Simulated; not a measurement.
## BeHg2 (built on the sites of a database entry of CaHg2): following an unstable mode

Which phase does BeHg2 (built on the sites of a database entry of CaHg2) fall into along its unstable mode, and how much energy does it gain?

Program: an electronic-structure code. Level of theory: DFT LDA, scalar-relativistic, plane waves, norm-conserving pseudopotentials. Results are calculated unless marked as measured.

The structure was built from a prototype and need not be the compound's stable phase.

### Step 1. The starting structure

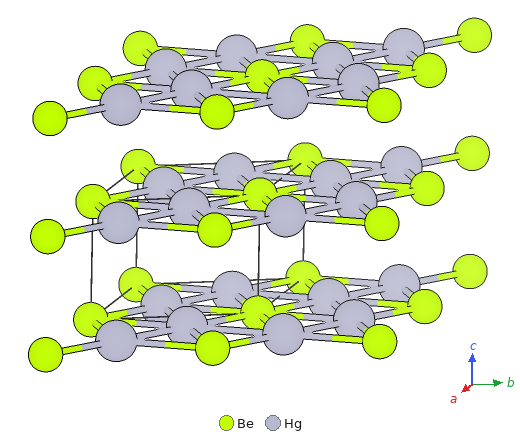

The cell as given, slightly off an axis (beryllium green, mercury light grey). 2×2×2 cells are drawn. Some periodic images of atoms are drawn too.

### Step 2. Response at finite wavevector

The cell comes from relaxations at this level that are not shown. The mesh has a single point along some directions, so zone-edge points there are not solved. Linear response on a 1×1×2 q mesh gives force constants as far as a supercell of that size would.

Input file input.yaml:

```yaml
crystal:
  lattice:
    - [4.5874008262, 0.0, 0.0]
    - [-2.2937004131, 3.9728056528, 0.0]
    - [0.0, 0.0, 3.2110549808]
  atoms:
    - { symbol: Be, position: [0.0, 0.0, 0.0] }
    - { symbol: Hg, position: [0.6666666667, 0.3333333333, 0.9999874254] }
    - { symbol: Hg, position: [0.3333333333, 0.6666666667, 1.25746e-05] }
kpoints:
  mp_grid: { grid: [12, 12, 16] }
hamiltonian:
  xc: lda
  pseudopotentials: { kind: nc }
scf:
  occupations: { method: methfessel_paxton, width: 0.2 }
output:
  eigenvalues: true
phonons:
  method: dfpt
  qmesh: [1, 1, 2]
  temperatures: { t_max: 1000, t_step: 50 }
  qpath:
    path:
      - [[0.0, 0.0, 0.0], [0.5, 0.0, 0.0], [0.33333333, 0.33333333, 0.0], [0.0, 0.0, 0.0], [0.0, 0.0, 0.5], [0.5, 0.0, 0.5], [0.33333333, 0.33333333, 0.5], [0.0, 0.0, 0.5]]
      - [[0.5, 0.0, 0.5], [0.5, 0.0, 0.0]]
      - [[0.33333333, 0.33333333, 0.5], [0.33333333, 0.33333333, 0.0]]
    npoints: 10
```

The run is started by

```sh
$ dft run input.yaml --threads 8 --pin off --max-ram 14336MiB --backend cpu --events-out ev --progress --plain --runs-dir out
```

What it wrote:

```text
Warning: at least one further symmetry operation maps every atom of the structure, as the run holds it, onto an atom to within 2.51e-5 (fractional), and is not used: no operation is sought that the atoms, as the run holds them, miss by more than 2.00e-5, twice crystal.symmetry.tolerance (1.0e-5). The run uses 12 unitary operations. The run imposes no operation that its atoms and lattice do not hold. Figures that only [...]
Warning: phonons: the dynamical matrix that this run interpolates holds no multipole term above the dipole-dipole one, and a site of this crystal is no centre of inversion, so its interpolated transverse optical and acoustic branches and sound speeds can stay off near Gamma, and the density of states and the thermodynamics with them. What a run solves at a wave vector of phonons.qpoints, Gamma apart, where the deck admits one, is free of this, and under fd what a larger phonons.supercell samples
Engine: dft, aarch64-unknown-linux-gnu
Pseudopotentials: kind: nc
Pseudopotential: Be, nc, valence charge 4, recommended cutoff 1197.300995 eV (normal), Be.nc.paw (PseudoDojo's, or run here from an input of PseudoDojo's: the run reads no file of this project's for it)
Pseudopotential: Hg, nc, valence charge 20, recommended cutoff 816.341587 eV (normal), Hg.nc.paw (PseudoDojo's, or run here from an input of PseudoDojo's: the run reads no file of this project's for it)
Functional definition: SPW92
  exchange = slater_x
  correlation = pw_c
Crystal: 3 atoms, lattice volume = 58.521 Å³
Basis set: ecut = 1197.300995 eV, 5485 PW (Γ), exchange–correlation on 108×108×80 points (8 copies of the dense FFT grid, shifted against one another)
Bands: 27, of which v1, the nominal top of the filled ones, is band 22 counted from 1 (21 counted from 0)
Symmetry: 12 space group operations
k-points: 255 of 2304
Non-local potential: Be, projectors of the file, l = 0: 2, l = 1: 2
Non-local potential: Hg, projectors of the file, l = 0: 2, l = 1: 2, l = 2: 2, l = 3: 1
Initial density: superposition of atomic densities (chi_scale 0.1, normalization cell, long waves kept (reshape's long-wave potential 0.00 eV rms))
Initial wavefunctions: pseudopotential atomic-orbital guess
Functional: x = slater, c = lda
SCF iter   1: F=—  HF=-9449.249893 eV  |F-HF|=—  |Δ(HF+E_count)|=         —  Δρ=5.23e-2  dr2=2.78e0  ethr=3.10e-3  ⟨swp⟩=6.6  Hψ=34264  notcnv=0
preconditioner: auto → Kerker (q_TF=auto, 2.602 Å⁻¹)  [metal: Δε(μ)=0.015 eV  Ē_g=10.158 eV  σ=0.200 eV  W_gap=0.06  n_scr=20 (ndim 8)  ℏωp=24.8 eV  f_vac=0.000  D(μ)=0.76/eV (n_scr^D=0)]
SCF iter   2: F=—  HF=-9448.617373 eV  |F-HF|=—  |Δ(HF+E_count)|=   6.33e-1  S|Δr|=    0.00e0  Δρ=2.63e-2  dr2=6.90e-1  ethr=3.10e-3  ⟨swp⟩=3.9  Hψ=13916  notcnv=0  defer=136
SCF iter   3: F=—  HF=-9448.411493 eV  |F-HF|=—  |Δ(HF+E_count)|=   2.06e-1  S|Δr|=    0.00e0  Δρ=5.63e-3  dr2=3.15e-2  ethr=1.57e-3  ⟨swp⟩=2.5  Hψ=9514  notcnv=0  defer=138
SCF iter   4: F=—  HF=-9448.404905 eV  |F-HF|=—  |Δ(HF+E_count)|=   6.59e-3  S|Δr|=    0.00e0  Δρ=1.54e-3  dr2=1.27e-3  ethr=7.16e-5  ⟨swp⟩=2.3  Hψ=11952  notcnv=0  defer=136
SCF iter   5: F=—  HF=-9448.404750 eV  |F-HF|=—  |Δ(HF+E_count)|=   1.55e-4  S|Δr|=    0.00e0  Δρ=5.34e-4  dr2=9.37e-5  ethr=2.89e-6  ⟨swp⟩=2.0  Hψ=12284  notcnv=0  defer=136
SCF iter   6: F=—  HF=-9448.404746 eV  |F-HF|=—  |Δ(HF+E_count)|=   4.31e-6  S|Δr|=    0.00e0  Δρ=8.10e-5  dr2=2.94e-6  ethr=2.13e-7  ⟨swp⟩=2.0  Hψ=11576  notcnv=0  defer=136
SCF iter   7: F=—  HF=-9448.404551 eV  |F-HF|=—  |Δ(HF+E_count)|=   1.94e-4  S|Δr|=    0.00e0  Δρ=1.31e-5  dr2=7.74e-8  ethr=6.68e-9  ⟨swp⟩=2.4  Hψ=12518  notcnv=0  defer=136
SCF iter   8: F=—  HF=-9448.404551 eV  |F-HF|=—  |Δ(HF+E_count)|=   1.13e-8  S|Δr|=    0.00e0  Δρ=2.18e-6  dr2=3.58e-9  ethr=1.76e-10  ⟨swp⟩=2.5  Hψ=12634  notcnv=0  defer=136
SCF iter   9: F=—  HF=-9448.404551 eV  |F-HF|=—  |Δ(HF+E_count)|=  3.20e-10  S|Δr|=    0.00e0  Δρ=6.06e-7  dr2=3.86e-10  ethr=8.14e-12  ⟨swp⟩=2.2  Hψ=9673  notcnv=0  defer=136
SCF iter  10: F=—  HF=-9448.404551 eV  |F-HF|=—  |Δ(HF+E_count)|=  4.18e-11  S|Δr|=    0.00e0  Δρ=2.11e-7  dr2=1.60e-11  ethr=1.00e-12  ⟨swp⟩=2.1  Hψ=8629  notcnv=0  defer=136
SCF iter  11: F=-9448.404551 eV  HF=-9448.404551 eV  |F-HF|=3.64e-12  |Δ(HF+E_count)|=  3.64e-12  S|Δr|=    0.00e0  Δρ=4.29e-8  dr2=4.14e-13  ethr=1.00e-12  ⟨swp⟩=12.2  Hψ=46063  notcnv=0
SCF 1 converged in 11 iterations: F = -9448.404551 eV  dr2 = 4.14e-13
Initial density: read from a saved state, or passed on in memory by an earlier SCF of this step, an earlier step, the calling program or the single point that the run made first
iter 1 solved again at ethr=1.85e-7 eV; its pass at ethr=3.10e-3 eV (dr2=8.16e-5 eV) is discarded
SCF iter   1: F=—  HF=-9448.404730 eV  |F-HF|=—  |Δ(HF+E_count)|=         —  Δρ=1.26e-6  dr2=6.97e-10  ethr=1.85e-7  ⟨swp⟩=4.5  Hψ=61276  notcnv=0
eigensolver tolerance schedule: the retry pair's looser diagonalisation over-reported the residual by 117063.44 of it (diagonalisation noise at an unbounded share of the residual, at the tolerance the schedule requests for it); recorded, not acted on — ethr = c·dr2/N_el stays at c = 1.0e-1
preconditioner: auto → Kerker (q_TF=auto, 2.602 Å⁻¹)  [metal: Δε(μ)=0.027 eV  Ē_g=11.090 eV  σ=0.200 eV  W_gap=0.11  n_scr=20 (ndim 8)  ℏωp=24.8 eV  f_vac=0.000  D(μ)=0.62/eV (n_scr^D=0)]
SCF iter   2: F=—  HF=-9448.404551 eV  |F-HF|=—  |Δ(HF+E_count)|=   1.78e-4  S|Δr|=    0.00e0  Δρ=7.38e-7  dr2=2.43e-10  ethr=1.58e-12  ⟨swp⟩=4.5  Hψ=24075  notcnv=0
SCF iter   3: F=—  HF=-9448.404551 eV  |F-HF|=—  |Δ(HF+E_count)|=  5.46e-11  S|Δr|=    0.00e0  Δρ=4.51e-7  dr2=8.53e-11  ethr=1.00e-12  ⟨swp⟩=1.0  Hψ=6885  notcnv=0
SCF iter   4: F=—  HF=-9448.404551 eV  |F-HF|=—  |Δ(HF+E_count)|=  2.00e-11  S|Δr|=    0.00e0  Δρ=2.63e-7  dr2=3.05e-11  ethr=1.00e-12  ⟨swp⟩=1.0  Hψ=6885  notcnv=0
SCF iter   5: F=—  HF=-9448.404551 eV  |F-HF|=—  |Δ(HF+E_count)|=  7.28e-12  S|Δr|=    0.00e0  Δρ=1.81e-7  dr2=1.42e-11  ethr=1.00e-12  ⟨swp⟩=1.0  Hψ=6885  notcnv=0
SCF iter   6: F=-9448.404551 eV  HF=-9448.404551 eV  |F-HF|=7.28e-12  |Δ(HF+E_count)|=    0.00e0  S|Δr|=    0.00e0  Δρ=1.45e-7  dr2=9.30e-12  ethr=1.00e-12  ⟨swp⟩=4.1  Hψ=16700  notcnv=0
SCF 2 converged in 6 iterations: F = -9448.404551 eV  dr2 = 9.30e-12
phonons: the bands overlap, so this run is a metal and interpolates without the dipole-dipole term. If the crystal is really an insulator or semiconductor, its LO-TO splitting is missing
NSCF: frozen V_eff on 255 k-points
NSCF: frozen V_eff on 632 k-points
DFPT response loops at q = (0, 0, 0) (fractional): preconditioner auto → Kerker (q_TF=auto, 2.602 Å⁻¹) (partly filled bands, converged f_vac=0.000); β = 1.00, the filter's whole step (`scf.mixing.beta` (0.50) is not read by the response loops under this deck's `scf.mixing.preconditioner`; to damp them name `kerker` or `kerker_dos`, under which they read `scf.mixing.beta`, and type it under 1.00, their step now; both keys bind the ground state too); Broyden in place of MSR1
NSCF: frozen V_eff on 1264 k-points
DFPT response loops at q = (0, 0, -0.5) (fractional): mixed as the last ones told, above
SCF converged after 11 iterations
Stability not checked: this state was not tested for a lower state beside it, because cold or Methfessel-Paxton smearing, or corrected tetrahedra, fill the levels in a way that the test cannot read (fill_not_monotonic; see scf.lower_state_search)
Free energy (F): -9448.404551 eV
Harris-Foulkes:  -9448.404551 eV  (|F-HF|=3.64e-12)
Internal energy: -9448.406350 eV  (E = F + TS)
E sigma→0 (E₀):  -9448.405001 eV
Entropy (-TS):   0.001799 eV (0.600 meV/atom)
Fermi energy:    13.232913 eV
--- Per-component energies (eV) ---
  E_band       = -1033.434984
  E_kinetic    = 2817.582805
  E_local      = -7843.306822  (includes V_loc(G=0)·N_el)
  E_nonlocal   = 93.811580
  E_hartree    = 2541.819682
  E_xc         = -1556.598759
  E_vxc        = -1185.161918  (∫ρ·V_xc dr)
  E_ewald      = -5501.714836
  E_smearing   = 0.001799  (= −TS)
  E_closure    = -0.000000  (closes the sum)
  Σ components = -9448.404551   (vs F -9448.404551, Δ=0.00e0)
--- Band table (eV; the first three rows and the last of 255) ---
  k-point 0: bands = [... 18 lower, 6.5597, 6.5597, 14.6307, 14.8473, 15.0798, 15.0798, 15.4430, 15.4430, ... 1 higher]
  k-point 1: bands = [... 18 lower, 6.5438, 6.5438, 14.6378, 14.8809, 15.1571, 15.1571, 15.4821, 15.4821, ... 1 higher]
  k-point 2: bands = [... 18 lower, 6.4987, 6.4987, 14.6199, 14.9850, 15.3809, 15.3809, 15.5972, 15.5972, ... 1 higher]
  k-point 254: bands = [... 18 lower, 7.3183, 9.7274, 9.7274, 10.8180, 13.5186, 13.7994, 13.7994, 19.9120, ... 1 higher]
--- Phonons (Γ-DFPT): 4 representative perturbations + reference (Σ response iterations 10) ---
  ASR residual: 1.370e-4 → 0.000e0 eV/Å²; symmetrization residual: 1.582e-6 eV/Å²
  ASR residual per site (eV/Å²): 9.78e-7 1.37e-4 1.37e-4
  Γ frequencies (cm⁻¹): 0.00 0.00 0.00 27.47 165.15 165.15 216.11 238.76 238.76
--- Phonons (arbitrary-q DFPT): 2 irreducible q on the 1×1×2 mesh ---
  q = [0.0000, 0.0000, 0.0000] (star 1, of the zone-centre solve; hermiticity 3.01e-7, symmetrization 1.24e-13): -0.00 -0.00 0.00 27.47 165.15 165.15 216.11 238.76 238.76
  q = [0.0000, 0.0000, -0.5000] (star 1, 4 solved perturbations in 1774 linear systems a pass and spin channel, the states on 632 of 2304 k-point pairs; hermiticity 1.33e-7, symmetrization 3.42e-12, the responses' own estimated error 3.6e-5 eV/Å²): -29.89 -29.89 16.99 71.13 118.41 165.33 165.33 245.83 245.83
  sum rule: each row above includes the acoustic sum rule's correction from the zone centre's row sums; it moved no ω² by more than (0.43 cm⁻¹)²
  mesh force constants: q→R imaginary residual 0.00e0; ASR residual 1.370e-4 → 0.000e0 eV/Å²; symmetrization residual 5.329e-15 eV/Å²
  interpolated dispersion: 93 rows × 9 modes
  density of states and harmonic sums: on the 16×16×20 q-mesh, interpolated from the force constants of a 1×1×2 supercell (no non-analytic term)
  largest difference from the sums on the solved wave vectors: F 5.04e-1 eV, S 7.15e-4 and C_V 2.12e-4 eV/K
  zero-point energy: 0.072833 eV/cell   skipped modes (ω ≤ 0): 53, of them read as no rigid motion or as one in doubt: 50 (4.492e-2 modes/cell left out, lowest -29.89 cm⁻¹)   left out of the sums: 5.06e-3 of the cell's modes: C_V's classical limit lies that fraction below 3 k_B per atom; for a crystal, a wire or a layer, F and S can be off by more, and a phonons.interpolated_qmesh denser along its periods is the remedy for the sampling
```

Elapsed: 5.6 min, on 8 threads of Arm Neoverse V1, shared host; peak memory 7.7 GiB; 42 min of CPU time.

The column dr2 measures how far the density is from self-consistency, as an energy; F and HF (Harris–Foulkes) agree once it is small.

Numbers from this step:

- volume per atom: 19.51 Å³
- gap on the k-mesh: 0 eV
- sum-rule residual before enforcement: 1.37e-4 eV/Å²
- point group: -3m
- highest optical mode at the zone centre (no LO-TO term): 238.8 cm⁻¹
- lowest optical zone-centre mode: 27.47 cm⁻¹
- lowest mode on the q mesh (acoustic modes at Γ apart): -29.89 cm⁻¹
- highest frequency at a solved wavevector (no LO-TO term at Γ): 245.8 cm⁻¹

Frequencies (cm⁻¹) solved at each irreducible wavevector; negative means imaginary. Frequencies by wavevector, by row:

```csv
q in reciprocal lattice units,star,mode 1,mode 2,mode 3,mode 4,mode 5,mode 6,mode 7,mode 8,mode 9
0 0 0,1,0,0,0,27.5,165.2,165.2,216.1,238.8,238.8
0 0 -0.5,1,-29.9,-29.9,17,71.1,118.4,165.3,165.3,245.8,245.8
```

Symmetry leaves 2 wavevectors to solve. The lowest mode among them, the acoustic zeros apart, lies at q = (0, 0, -0.5) and is imaginary, 29.9i cm⁻¹, so the energy falls along it.

### Step 3. The mode frozen in, largest atomic shift 0 Å

The mode followed lies at q = (0, 0, -0.5) with frequency 29.9i cm⁻¹ and is 2-fold degenerate, the softest among the wavevectors solved. At small amplitude the distorted cell has space group no. 63 by a symmetry search on the positions. The undistorted cell that holds it gives the zero of energy on the same k mesh.

System of this step: BeHg2 (built on the sites of a database entry of CaHg2). Symmetry: P6/mmm, No. 191, hexagonal system. Conventional cell: a = 4.587 Å, b = 4.587 Å, c = 3.211 Å, α = 90.00°, β = 90.00°, γ = 120.00°. Nearest to Be lie 6 Hg at 2.65 Å. Nearest to Hg lie 3 Be at 2.65 Å and 3 Hg at 2.65 Å. Farther neighbours are not listed.

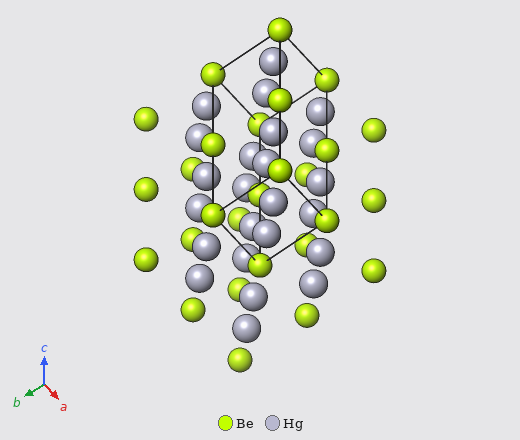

The cell of this step (beryllium green, mercury light grey). 2×2×1 cells are drawn. Some periodic images of atoms are drawn too.

Input file input.yaml:

```yaml
crystal:
  lattice:
    - [4.5874008262, 0.0, 0.0]
    - [2.2937004131, 3.9728056528, 0.0]
    - [0.0, 0.0, 6.4221099616]
  atoms:
    - { symbol: Be, position: [0.0, 0.0, 0.5] }
    - { symbol: Be, position: [0.0, 0.0, 0.0] }
    - { symbol: Hg, position: [0.3333333333, 0.3333333333, 0.4999937127] }
    - { symbol: Hg, position: [0.3333333333, 0.3333333333, 0.9999937127] }
    - { symbol: Hg, position: [0.6666666667, 0.6666666667, 6.2873e-06] }
    - { symbol: Hg, position: [0.6666666667, 0.6666666667, 0.5000062873] }
kpoints:
  mp_grid: { grid: [9, 9, 6] }
hamiltonian:
  xc: lda
  pseudopotentials: { kind: nc }
scf:
  occupations: { method: methfessel_paxton, width: 0.2 }
output:
  forces: true
  stress: true
  eigenvalues: true
```

What it wrote:

```text
[...]
k-point 0: bands = [... 40 lower, 9.5909, 14.6313, 14.8485, 15.0809, 15.0809, 15.4444, 15.4444, 16.8625, ... 5 higher]
  k-point 1: bands = [... 40 lower, 10.5143, 14.6403, 14.9086, 15.2174, 15.2174, 15.5137, 15.5137, 16.4178, ... 5 higher]
  k-point 2: bands = [... 40 lower, 11.9651, 14.4878, 15.0992, 15.6020, 15.6020, 15.7142, 15.7142, 15.7979, ... 5 higher]
  k-point 47: bands = [... 40 lower, 7.8658, 7.8658, 9.4898, 9.4898, 15.8948, 15.8948, 17.4513, 17.4513, ... 5 higher]
[key lines of the parts left out:]
SCF converged after 8 iterations
Free energy (F): -18896.802174 eV
Fermi energy:    13.193205 eV
P = ⅓ Tr σ = 0.0502 GPa (0.502 kbar)
```

The job ended after 13 s (8 threads; peak memory 1.7 GiB).

Numbers from this step:

```
pressure                         : 0.05023 GPa
energy from the undistorted cell : 0 meV/atom
```

The run ends at a pressure of 0.05 GPa.

### Step 4. The mode frozen in, largest atomic shift 0.6 Å

The atoms are moved along the unstable eigenvector, the largest shift by 0.6 Å, with the cell fixed.

input.yaml, the sections that differ from step 3:

```yaml
crystal:
  lattice:
    - [4.5874008262, 0.0, 0.0]
    - [2.2937004131, 3.9728056528, 0.0]
    - [0.0, 0.0, 6.4221099616]
  atoms:
    - { symbol: Be, position: [-0.1510267686, 0.0755133843, 0.5] }
    - { symbol: Be, position: [0.1510267686, -0.0755133843, 0.0] }
    - { symbol: Hg, position: [0.2134846699, 0.393257665, 0.4999937127] }
    - { symbol: Hg, position: [0.4531819967, 0.2734090016, 0.9999937127] }
    - { symbol: Hg, position: [0.7865153301, 0.606742335, 6.2873e-06] }
    - { symbol: Hg, position: [0.5468180033, 0.7265909984, 0.5000062873] }
# kpoints, hamiltonian, scf, output: as in step 3
```

What it wrote:

```text
[...]
Crystal: 6 atoms, lattice volume = 117.042 Å³
Basis set: ecut = 1197.300995 eV, 10987 PW (Γ)
Bands: 53, of which v1, the nominal top of the filled ones, is band 44 counted from 1 (43 counted from 0)
Symmetry: 8 space group operations
[...]
k-points: 100 of 486
[...]
k-point 0: bands = [... 40 lower, 9.5986, 14.7700, 14.7806, 14.9043, 14.9787, 15.5495, 15.6037, 16.8163, ... 5 higher]
  k-point 1: bands = [... 40 lower, 10.4806, 14.8128, 14.8368, 15.0188, 15.0662, 15.6234, 15.6724, 16.5033, ... 5 higher]
  k-point 2: bands = [... 40 lower, 11.9649, 14.7134, 15.0421, 15.2877, 15.3400, 15.7121, 15.8473, 15.8481, ... 5 higher]
  k-point 99: bands = [... 40 lower, 7.9244, 7.9244, 11.1301, 11.1301, 14.9706, 14.9706, 16.2530, 16.2530, ... 5 higher]
[key lines of the parts left out:]
SCF converged after 8 iterations
Free energy (F): -18896.946300 eV
Fermi energy:    13.150326 eV
P = ⅓ Tr σ = -0.3204 GPa (-3.204 kbar)
```

It took 23 s on 8 threads; peak memory 2.2 GiB.

Numbers from this step:

```
pressure                         : -0.3204 GPa
energy from the undistorted cell : -24.01 meV/atom
```

The energy, extrapolated to zero smearing, is -24.01 meV/atom against the undistorted cell.

The run ends at a pressure of -0.32 GPa, with forces up to 0.24 eV/Å.

### Step 5. Energy along the mode, all amplitudes (two of the runs are shown above)

An imaginary frequency means negative curvature, so the energy should fall and then rise again as anharmonic terms take over.

This step gave:

```
depth at the lowest point sampled  : 24.01 meV/atom
largest atomic shift at that point : 0.6 Å
```

Energy from the parent against largest atomic shift:

```csv
largest atomic shift (Å),energy from the parent (meV/atom)
0.000,0
0.040,-0.214
0.080,-0.847
0.140,-2.55
0.220,-6.12
0.320,-11.9
0.450,-19.0
0.600,-24.0
```

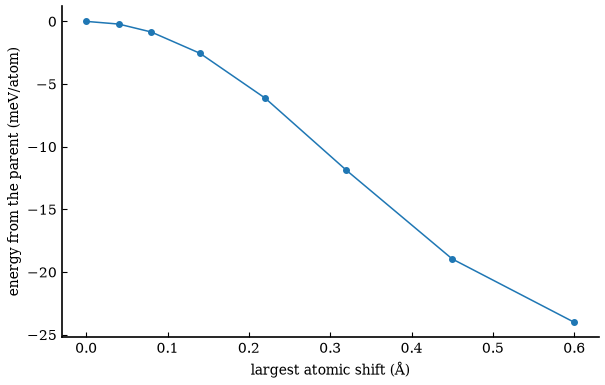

Energy from the parent against largest atomic shift.

Displacement at unit largest shift by atom:

```csv
atom,x (Å),y (Å),z (Å),size
Be1,-0.866,0.500,0.000,1.000
Be2,0.866,-0.500,0.000,1.000
Hg3,-0.687,0.397,0.000,0.793
Hg4,0.687,-0.397,0.000,0.793
Hg5,0.687,-0.397,0.000,0.793
Hg6,-0.687,0.397,0.000,0.793
```

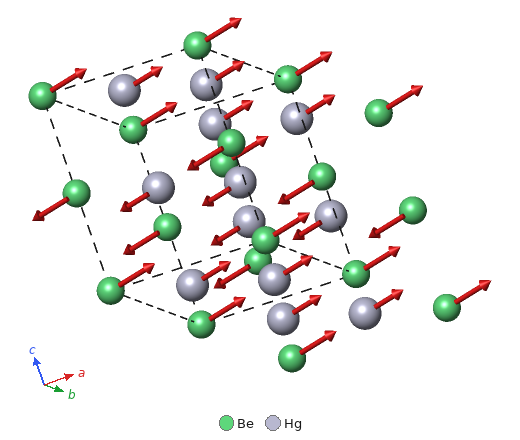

Displacement at unit largest shift as arrows, the longest 1.000 Å. 1×2×1 cells are drawn. Some periodic images of atoms are drawn too.

The lowest of the steps tried is the last one, at 0.6 Å, 24.0 meV/atom below the parent; the bottom of the well need not coincide with a step.

(Continued in part 2 of 3.)

[Logs are printed without paths, hosts, clocks, repeated set-up lines and the standing remarks that a program may print on its own settings, such as how far it seeks lower states.]

[Hosts, paths, dates, database ids (printed as entryN), source tags and the programs' standing remarks are cut or masked in the printed files.]
